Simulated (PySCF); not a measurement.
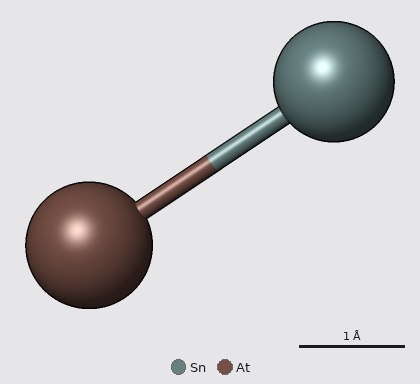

A diatomic species, drawn at its PBE/def2-SVPD (UKS) bond length. The species is neutral and a spin doublet. Singly occupied orbitals: π↑. Program: PySCF 2.14.0; Sn def2-SVPD with ECP28, At def2-SVPD with ECP60; scalar-relativistic core potentials.

Give the equilibrium distance, the harmonic wavenumber and the dissociation energy to ground-configuration atoms with CCSD(T)/def2-SVPD (UHF); CCSD/def2-SVPD (UHF); PBE/def2-SVPD (UKS).

The species is SnAt.

```tsv
level	r_e (Å)	ω_e (cm⁻¹)	D_e (eV)
CCSD(T)/def2-SVPD (UHF)	2.861	163	2.47
CCSD/def2-SVPD (UHF)	2.859	164	2.37
PBE/def2-SVPD (UKS)	2.847	163	3.00
```
